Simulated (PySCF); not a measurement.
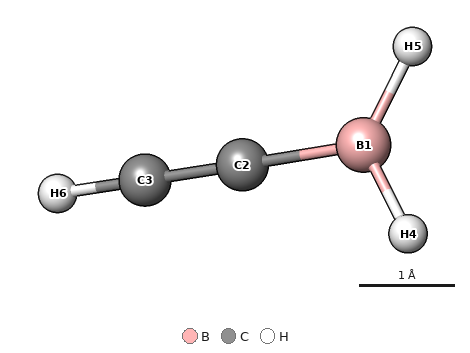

Figure 1. The structure as given in the input (ball-and-stick view, seen at an oblique angle; atoms are numbered from 1 in the order of the input). Bond lengths as drawn: B–C 1.48 Å, B–H 1.16 to 1.18 Å, C–C 1.19 Å and C–H 1.07 Å.

# C2H3B: geometry relaxation

- system: C2H3B, SMILES BC#C
- method: PBE0-D3(BJ)/def2-SVP geometry optimisation, gas phase (PySCF 2.14.0)

It belongs to a series of runs on one base structure; here: H on C replaced by BH2.

Input
```
{"job": {"xc": "PBE0", "basis": "def2-SVP", "d3": "d3bj", "grid": 1, "shake": 0.01, "kind": "geom"}, "charge": 0, "multiplicity": 1}
B     -1.061780    -0.293640    -0.205270
C      0.340820     0.080820     0.060550
C      1.478010     0.368970     0.275080
H     -1.664100     0.377400    -0.971880
H     -1.567900    -1.189030     0.327060
H      2.499120     0.625470     0.469790
```

The first line tells a small driver script what to run in PySCF; the rest is the geometry in Å.

Launch command:
```bash
OMP_NUM_THREADS=1 python <driver script> task.json out
```

What the program printed
```
step   0  E = -102.55714491  max force = 0.056330
step   1  E = -102.56101250  max force = 0.002518
step   2  E = -102.56103925  max force = 0.000911
step   3  E = -102.56103863  max force = 0.001825
step   4  E = -102.56105127  max force = 0.000617
step   5  E = -102.56105354  max force = 0.000244
optimisation converged
```

Trajectory as extended XYZ (Å, eV, eV/Å), 6 frames, from step=0 to step=5
```
6
Properties=species:S:1:pos:R:3:forces:R:3 step=0 energy=-2790.72206
B    -1.0618   -0.2936   -0.2053   -0.1605   0.6310  -0.4556
C     0.3408    0.0808    0.0605   -1.9388  -0.6720  -0.2734
C     1.4780    0.3690    0.2751    2.8966   0.7519   0.5445
H    -1.6641    0.3774   -0.9719   -0.4378   0.2472  -0.4133
H    -1.5679   -1.1890    0.3271   -0.5365  -1.0170   0.5722
H     2.4991    0.6255    0.4698    0.1771   0.0588   0.0255
6
Properties=species:S:1:pos:R:3:forces:R:3 step=1 energy=-2790.82730
B    -0.9884   -0.2059   -0.1885   -0.1295  -0.1212   0.0630
C     0.4464    0.1440    0.1049    0.1106   0.0596  -0.0110
C     1.6097    0.4461    0.3238   -0.1034  -0.0692   0.0111
H    -1.6174    0.4531   -0.9782   -0.0095   0.0242  -0.0288
H    -1.5200   -1.1443    0.3640    0.0779   0.0809  -0.0399
H     2.6344    0.6981    0.5257    0.0539   0.0257   0.0057
6
Properties=species:S:1:pos:R:3:forces:R:3 step=2 energy=-2790.82803
B    -0.9910   -0.2036   -0.1880   -0.0347  -0.0468  -0.0099
C     0.4461    0.1466    0.1038    0.0102   0.0446  -0.0242
C     1.6095    0.4441    0.3254    0.0060  -0.0314   0.0278
H    -1.6229    0.4511   -0.9811    0.0094   0.0128   0.0054
H    -1.5127   -1.1428    0.3633    0.0171   0.0143   0.0075
H     2.6358    0.6957    0.5284   -0.0080   0.0066  -0.0066
6
Properties=species:S:1:pos:R:3:forces:R:3 step=3 energy=-2790.82801
B    -0.9905   -0.2085   -0.1948    0.0142   0.0938   0.0251
C     0.4465    0.1471    0.0981   -0.0417  -0.0062  -0.0441
C     1.6088    0.4420    0.3269    0.0579  -0.0043   0.0286
H    -1.6260    0.4539   -0.9797    0.0164  -0.0268  -0.0056
H    -1.5084   -1.1395    0.3676   -0.0154  -0.0550   0.0053
H     2.6344    0.6959    0.5338   -0.0314  -0.0015  -0.0093
6
Properties=species:S:1:pos:R:3:forces:R:3 step=4 energy=-2790.82836
B    -0.9918   -0.2051   -0.1915    0.0215   0.0317  -0.0077
C     0.4456    0.1494    0.0987   -0.0210   0.0051  -0.0179
C     1.6087    0.4418    0.3274    0.0168  -0.0101   0.0178
H    -1.6247    0.4524   -0.9818    0.0001  -0.0088   0.0035
H    -1.5073   -1.1418    0.3659   -0.0113  -0.0211   0.0092
H     2.6342    0.6944    0.5331   -0.0061   0.0031  -0.0048
6
Properties=species:S:1:pos:R:3:forces:R:3 step=5 energy=-2790.82842
B    -0.9917   -0.2032   -0.1924    0.0077  -0.0047   0.0013
C     0.4455    0.1509    0.0979   -0.0048   0.0125  -0.0121
C     1.6089    0.4409    0.3288   -0.0016  -0.0094   0.0095
H    -1.6270    0.4510   -0.9829    0.0020   0.0015   0.0010
H    -1.5052   -1.1419    0.3655   -0.0046  -0.0029   0.0022
H     2.6342    0.6933    0.5349    0.0012   0.0029  -0.0019
```

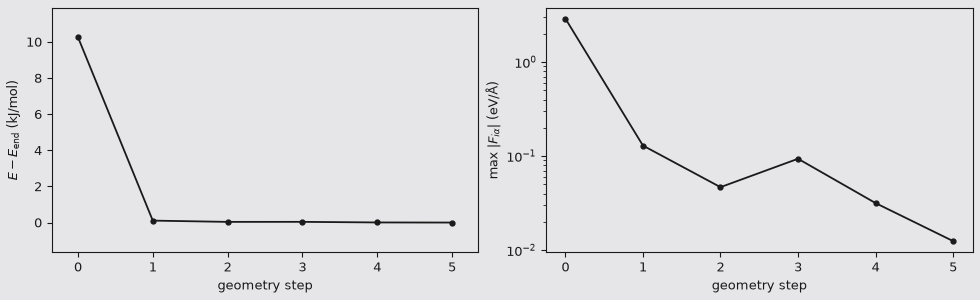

Figure 2. Progress of the relaxation, step by step (steps are counted from 0).

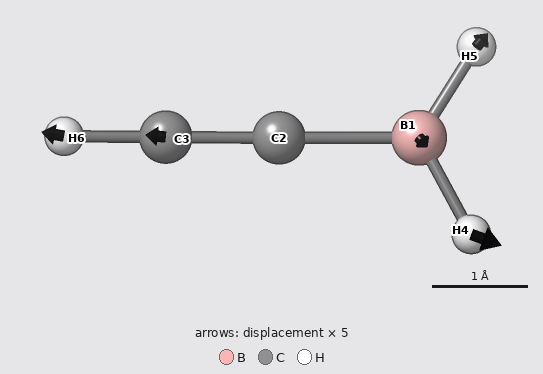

Figure 3. The starting structure with the displacements as black arrows, magnified 5 times (ball-and-stick view, seen at a tilt). The two geometries are laid on each other by the best rigid fit. The atom that moves furthest after the best rigid fit is H4 (0.069 Å). Largest moves by element: H 0.069 Å, C 0.043 Å, B 0.029 Å. Among the contacts that change: B1–H5 1.158 → 1.207 Å, B1–C2 1.476 → 1.508 Å, C2–C3 1.193 → 1.221 Å, B1–H4 1.184 → 1.207 Å. Among the angles that change: C2–B1–H4 117.2° → 120.0°. Over 5 geometry steps the energy falls by 10.3 kJ/mol. Largest force component: 2.9 eV/Å at the start, 0.013 eV/Å at the end. (Atoms are counted from 1 in the order of the input.)

Summary

| quantity | value |
| --- | --- |
| outcome | converged |
| total energy | −102.561054 hartree |
| dipole moment | 1.05 D |
| point group | C2v |
| hardware | 1 CPU thread, shared host |
| wall time | 3.6 s |
| peak memory | 0.29 GiB |

Hardware: one thread of Arm Neoverse V2. The machine was shared with other jobs.
